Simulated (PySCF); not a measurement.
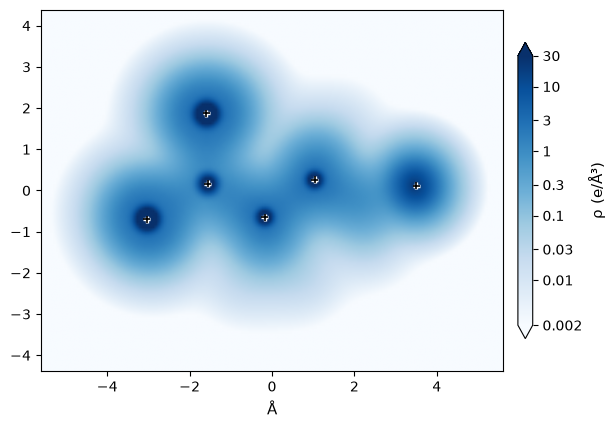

The total electron density on a plane through atoms (crosses mark nuclei in the plane).

The calculation used PBE0/pcSseg-1, SCF density, gas phase, non-relativistic (PySCF).

Candidates:
A. C5H12OSSi
B. C5H7BCl2F2
C. C5H7F2NOSi

Question: Which candidate gave the map?

Answer: Candidate B: C5H7BCl2F2 on the plane of atoms Cl4, B3 and Cl5, which holds C, B, Cl and F. C–C (1.52 Å): ρ at the midpoint is about 1.6 e/Å³. C–B (1.61 Å): ρ at the midpoint is about 1.4 e/Å³.

Cost: 3 timed runs behind this (PBE0/pcSseg-1 NMR shielding; inputs of 17 to 20 atoms) needed 25 to 40 s of wall time each, on one thread of AMD EPYC 9R45 or Intel Xeon 6975P-C. The hosts were shared with other jobs, which can slow a run.
